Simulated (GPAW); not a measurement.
# InP and InBi side by side

InP and InBi in single layers of one structure, both computed with LDA in GPAW. They differ in one element alone, P and Bi, which stand in one column of the periodic table. Each panel has its zero at its own valence-band top.

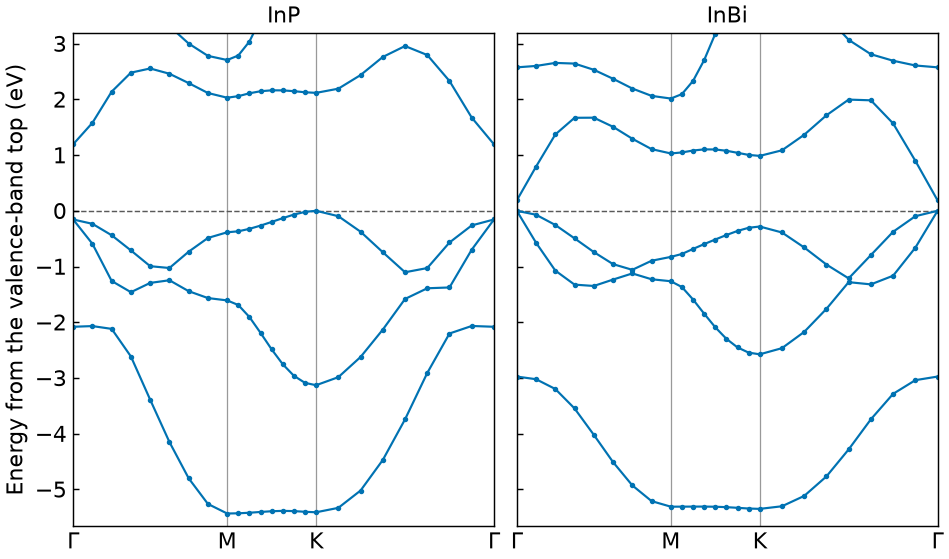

| compound | a (Å) | gap on the path (eV) | kind | valence top | conduction bottom |
| --- | --- | --- | --- | --- | --- |
| InP | 4.13 | 1.19 | indirect | K | Γ |
| InBi | 4.66 | 0.19 | direct | Γ | Γ |

From InP to InBi the gap falls, from 1.19 to 0.19 eV. InP is indirect and InBi is direct. Spin–orbit coupling is left out, which matters most for the heaviest of them.

Wall times in the study that this comes from, which may hold more runs than are used here (GPAW, LDA, 2 atoms, cutoff 450 eV), on shared hosts:

| run | formula | k-mesh | hardware | wall time |
| --- | --- | --- | --- | --- |
| SCF | InP | 9×9×1 | 8 MPI ranks of AMD EPYC 7R43 (Zen 3) | 6.9 s |
| bands | InP | – | 8 MPI ranks of AMD EPYC 7R43 (Zen 3) | 9.5 s |
| SCF | InBi | 9×9×1 | 4 MPI ranks of Arm Neoverse V2 | 6.5 s |
| bands | InBi | – | 4 MPI ranks of Arm Neoverse V2 | 9.9 s |

Each time is that of one step. Some steps read the files of earlier runs, which need not all be listed here.
